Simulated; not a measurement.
H2InOS (doublet)

The calculation's input:

```
crystal:
  periodic: [false, false, false]
  atoms:
    - {symbol: O, position_ang: [0.217776, 1.434966, 0.306860]}
    - {symbol: In, position_ang: [-0.442027, -0.332777, 0.987159]}
    - {symbol: S, position_ang: [-0.226125, -2.079003, -0.685885]}
    - {symbol: H, position_ang: [0.152108, 2.159057, 0.934771]}
    - {symbol: H, position_ang: [0.298277, -1.182253, -1.542915]}
basis:
  gaussian: {orbitals: def2-TZVPP}
magnetization: {spin_polarized: true, initial_magnetization: 1}
hamiltonian: {xc: pbe0, dispersion: d4}
output: {orbitals: {seedname: orbitals}}
```

Run with:

```sh
dft run in.yaml --threads 2 --pin off --events-out ev --progress --plain --max-ram 32768MiB --backend cpu
```

Geometry: PBE0-D4/def2-TZVP; core potentials replace the inner electrons of In.

The calculation used an electronic-structure code, UKS PBE0-D4/def2-TZVPP.

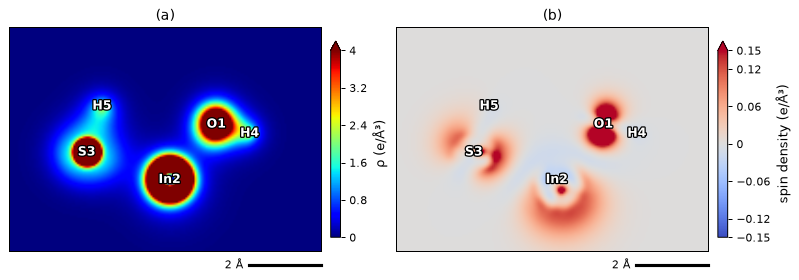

Figure 1. (a) electron density; (b) spin density on the molecular plane.

### Describe what can be read from this map.

The plane passes through O, In, S and H nuclei.
In–O (2.01 Å): ρ at the midpoint is about 0.75 e/Å³.
In–S (2.43 Å): the density is about 0.52 e/Å³ at the midpoint.
O–H (0.96 Å): ρ is about 3.8 e/Å³ halfway.
S–H (1.35 Å): ρ is about 1.5 e/Å³ halfway.
The unpaired spin (1 electron) lies mostly on In2 (about 0.6), S3 (about 0.2) and O1 (about 0.1), in electrons by Hirshfeld's partition.

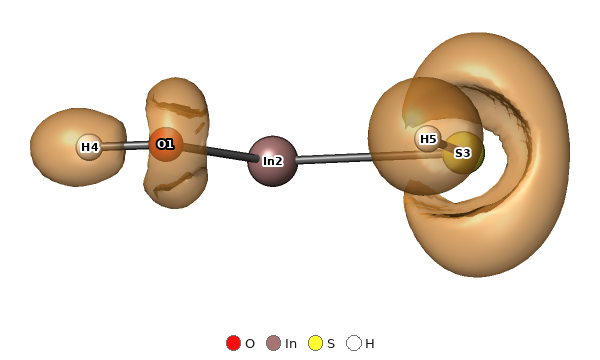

Figure 2. Isosurface of the electron localisation function at 0.85 (orange), seen from one side. Core shells and regions of very low density are left out.

### Identify the bonds, lone pairs and shells in this picture.

The ELF exceeds this value in two regions around hydrogen nuclei, one lobe on O, pointing away from the bonds (non-bonding electrons, which may merge into one lobe) and one region wrapped around S (its valence shell).


In–O (2.01 Å): the ELF peaks at about 0.85 in the valence shell of O, 0.6 Å from its nucleus, and drops to about 0.15 between the two atoms. In–S (2.43 Å): the ELF peaks at about 0.85 in the valence shell of S, 0.9 Å from its nucleus, and drops to about 0.20 between the two atoms.

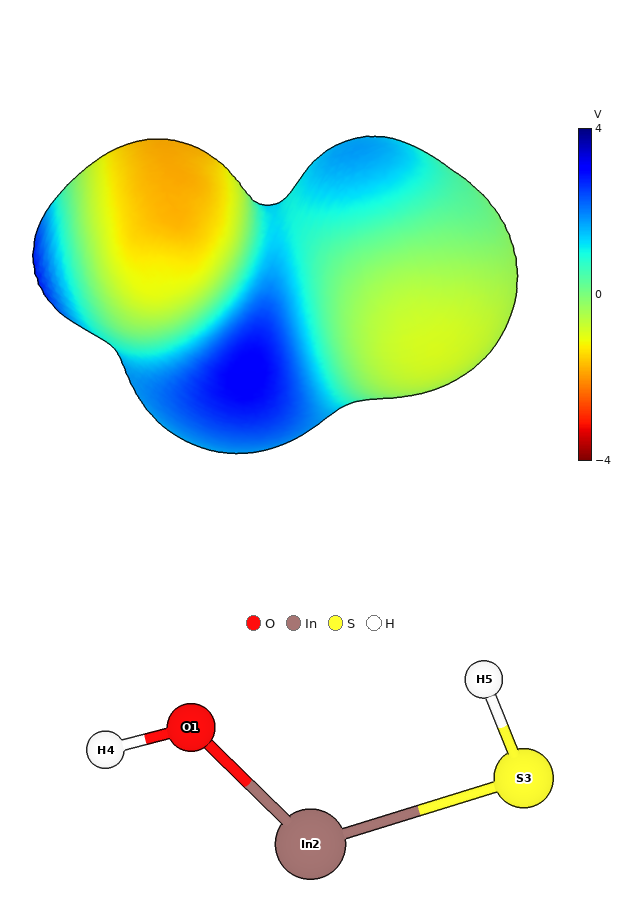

Figure 3. The molecular electrostatic potential painted on the density surface at 0.004 e/bohr³, seen at a tilt; red is negative and blue positive. The bare structure is drawn below in the same view.

### Where is the surface potential most negative and most positive?

The most negative region (about −1.8 V, or −42 kcal/mol for a unit charge) lies over O1, the most positive (about +3.1 V, or +71 kcal/mol for a unit charge) over In2. O1 is a likely acceptor of a hydrogen bond.

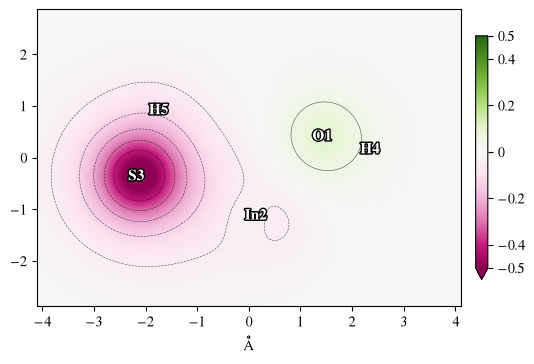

Figure 4. The HOMO−1 (α) on a plane 0.8 Å above the molecular plane (values in Å⁻³ᐟ²; the overall sign is arbitrary).

### Describe this orbital and give its energy.

It lies mainly on S3 (about 85 %) and In2 (about 10 %); it changes sign across the molecular plane (π type). Its energy is −7.46 eV.

Run time: the PBE0-D4/def2-TZVPP single point behind this (5 atoms in its input) needed 9.5 s on 2 threads (processor not recorded). The program was a development build.
